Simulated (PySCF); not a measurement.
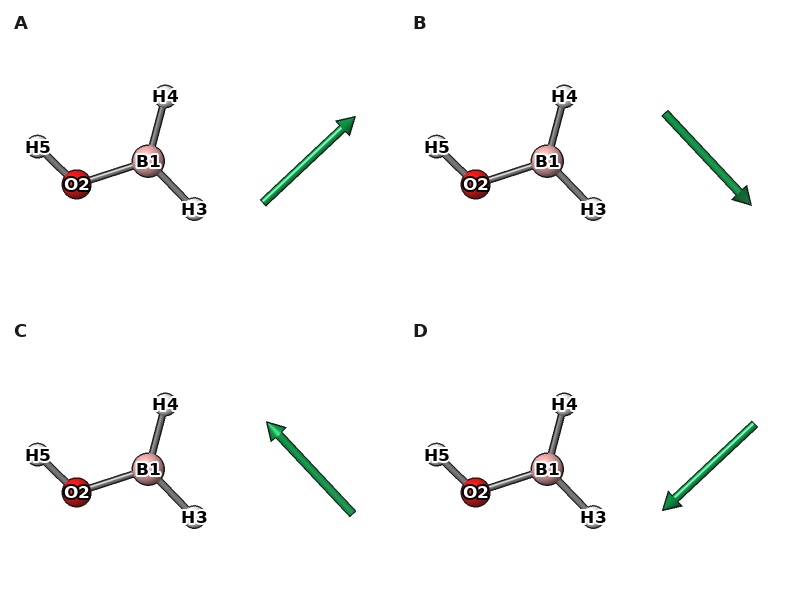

The same molecule four times, each with an arrow. The geometry was computed by an optimisation with GFN2-xTB. No frequency run is at hand to confirm it as a minimum. Properties computed with PBE0/pcSseg-1, gas phase (PySCF 2.14.0).

**Which arrow points along the dipole moment, from the negative to the positive end?**

C. The dipole moment is 1.75 D; it points from the side of H3 to the side of H5 (the outermost atoms at the two ends).

The geometry is semi-empirical. Around B such bond lengths and angles can be off by a tenth of an ångström or more and by several degrees, and values that hang on the shape move with them.

Run time: the PBE0/pcSseg-1 NMR shielding run behind this (5 atoms in its input) needed 2 s on one thread (processor not recorded).
